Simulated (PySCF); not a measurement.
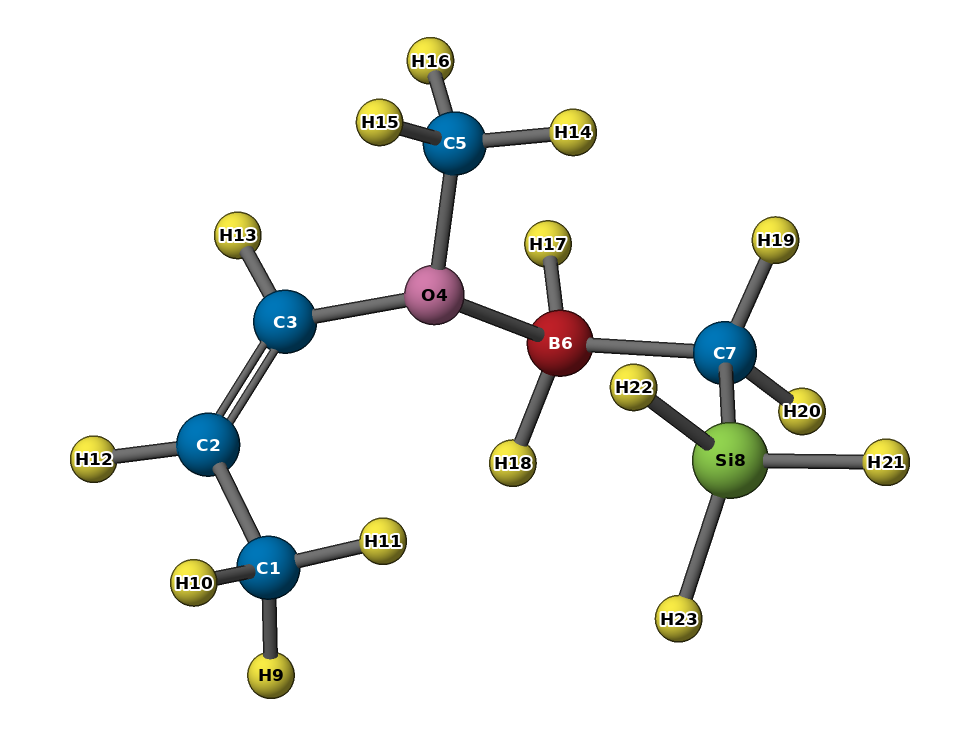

The questions are on isotropic NMR shieldings of the C atoms. The computed structure is the end point of a GFN2-xTB optimisation. No frequency run is at hand to confirm it as a minimum. Properties computed with GIAO PBE0/pcSseg-1 NMR shielding, non-relativistic, gas phase (PySCF 2.14.0).

Which C atom is the most shielded (lowest chemical shift)?

C7 (190.4 ppm).

Which C atom is the least shielded (highest chemical shift)?

C3 (33.5 ppm).

How wide is the range of C shifts?

156.9 ppm.

List the isotropic NMR shieldings of the C atoms.

```csv
atom,σ (ppm)
C1,172.3
C2,59.4
C3,33.5
C5,124.0
C7,190.4
```

The geometry is semi-empirical. Around B, Si such bond lengths and angles can be off by a tenth of an ångström or more and by several degrees, and values that hang on the shape move with them.

Run time: the PBE0/pcSseg-1 NMR shielding run behind this (23 atoms in its input) took 85 s of wall time on one thread of Arm Neoverse N1, with a peak memory of 1.1 GiB. The host was shared, so the time is rough.
